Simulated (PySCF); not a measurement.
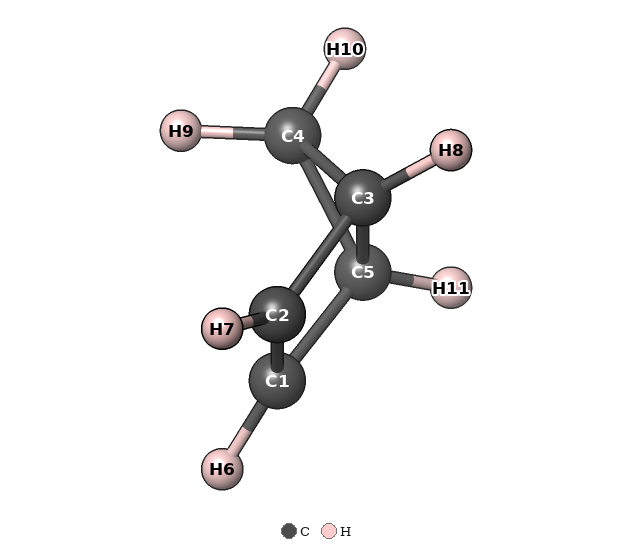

The atoms are numbered. Computed geometry: PBE0-D3(BJ)/def2-SVP optimisation. No frequency run is at hand to confirm it as a minimum.

What is the dihedral angle C3–C4–C5–C1?

74° in size, that is gauche.

The PBE0-D3(BJ)/def2-SVP geometry optimisation behind this (11 atoms in its input) took 19 s of wall time on one thread of Arm Neoverse V1, with a peak memory of 0.42 GiB. The host was shared, so the time is rough.
